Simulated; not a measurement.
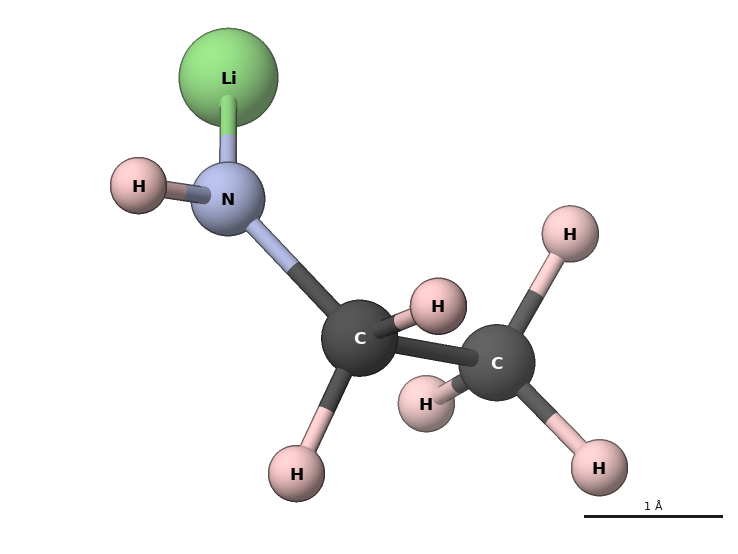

Every bond is drawn as one stick, whatever its order.

Computed geometry: PBE0-D4/def2-TZVP optimisation. No frequency run is at hand to confirm it as a minimum.

**What is the molecular formula?**

C₂H₆LiN, 10 atoms: 2 carbon, 6 hydrogen, 1 lithium and 1 nitrogen.

**Count the bonded pairs by element.**

5 C–H, 1 Li–N, 1 C–N, 1 N–H, 1 C–C. Sticks follow a distance rule.

**How many sets of symmetry-equivalent atoms are there?**

8: 1 Li, 1 N, 1 C, 1 C, 1 H, 2 H, 2 H, 1 H.

The parts below concern this one geometry. Atoms keep their numbers from picture to picture.

Shape

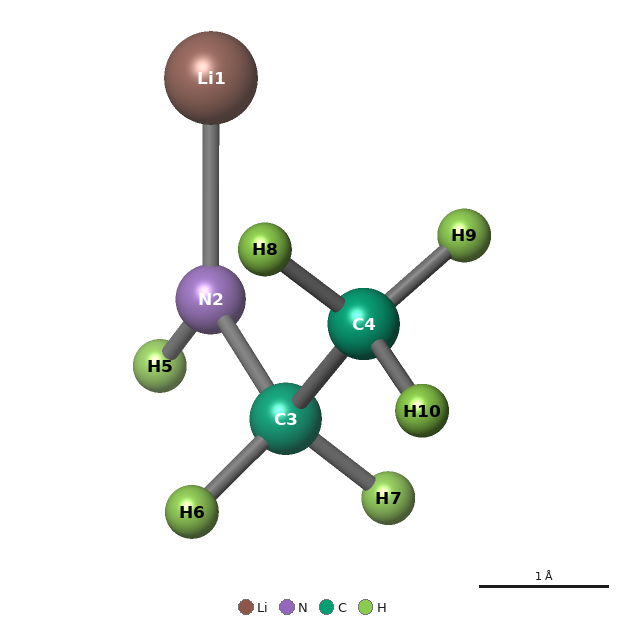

No frequency run is at hand to confirm it as a minimum.

**How are the neighbours of atom 3 arranged?**

C3 has 4 neighbours (N2 at 1.44, C4 at 1.52, H6 at 1.11, H7 at 1.11 Å); the arrangement is tetrahedral.

**How are the neighbours of atom 2 arranged?**

N2 has 3 neighbours (Li1 at 1.74, C3 at 1.44, H5 at 1.01 Å); the arrangement is trigonal planar.

**What is the geometry at C4?**

C4 has 4 neighbours (C3 at 1.52, H8 at 1.10, H9 at 1.10, H10 at 1.09 Å); the arrangement is tetrahedral.

**What is the dihedral angle Li1–N2–C3–C4?**

0° in size, that is syn (eclipsed).

Electronic properties

No frequency run is at hand to confirm it as a minimum. Level of theory: RKS PBE0-D4/def2-TZVPP.

What does the calculation give?

- HOMO energy (Kohn–Sham orbital): −4.32 eV
- LUMO energy (Kohn–Sham orbital): −0.91 eV
- HOMO–LUMO gap: 3.42 eV
- dispersion correction: −12.2 kJ/mol

Dipole moment

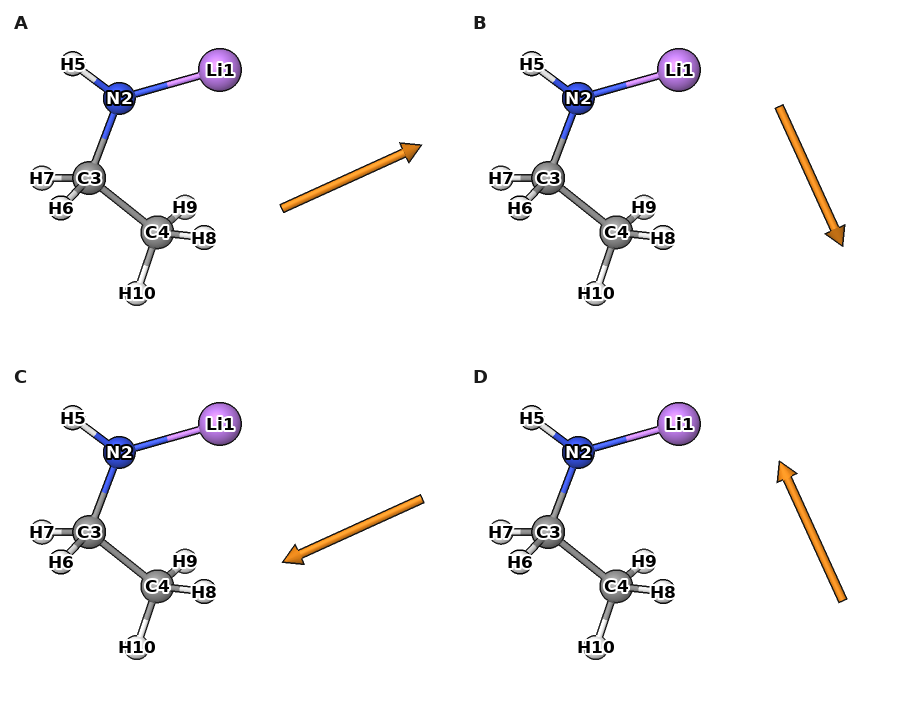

The same molecule four times, each with an arrow. No frequency run is at hand to confirm it as a minimum. Method: RKS PBE0-D4/def2-TZVP.

**Which arrow points along the dipole moment, from the negative to the positive end?**

A. The dipole moment is 4.59 D; it points from the side of H6, H7 to the side of Li1 (the outermost atoms at the two ends).

Charges

The questions are on Mulliken charges. No frequency run is at hand to confirm it as a minimum. Properties computed with RKS PBE0-D4/def2-TZVP.

**Which atom carries the highest charge (most positive or least negative)?**

Li1 (0.68 e).

**And the lowest?**

N2 (−0.93 e).

Give the Mulliken charges atom by atom.

```
atom  value (e)
 Li1       0.68
  N2      −0.93
  C3       0.04
  C4      −0.43
  H5       0.18
  H6       0.06
  H7       0.06
  H8       0.11
  H9       0.11
 H10       0.12
```

Mulliken values depend strongly on the basis set and can even reverse the polarity of a bond.

Wall-clock times with 10 atoms in the input: PBE0-D4/def2-TZVPP, 2.8 s; PBE0-D4/def2-TZVP, 25 s. They ran on 2 threads of Arm Neoverse V1. Launch command: `dft run in.yaml --threads 2 --pin off --events-out ev --progress --plain --max-ram 4352MiB`. This isn't a like-for-like benchmark. The hosts were shared, so the times are rough. The program was a development build.
